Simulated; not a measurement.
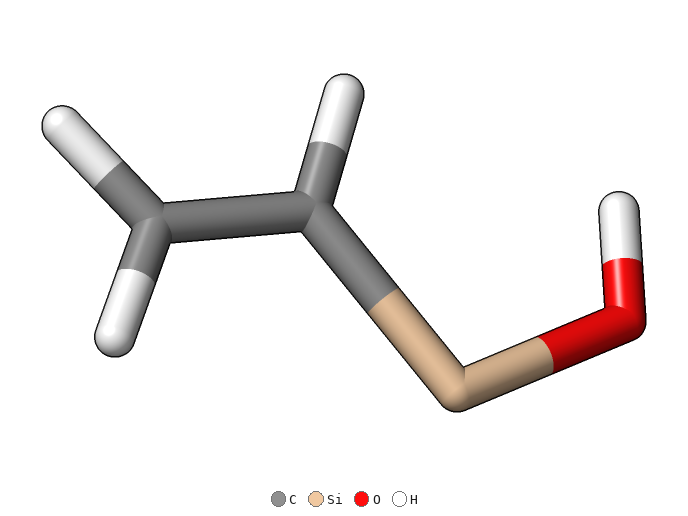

The geometry was computed by an optimisation with PBE-D4/def2-SVP. No frequency run is at hand to confirm it as a minimum. Method: RKS PBE-D4/def2-SVP.

> What is the dispersion correction?

−14.8 kJ/mol.

> What is the dipole moment?

2.52 D.

Cost: the run behind this (8 atoms in its input) took 37 s on 2 threads of Arm Neoverse V2. The host was shared, so the time is rough. The program was a development build.
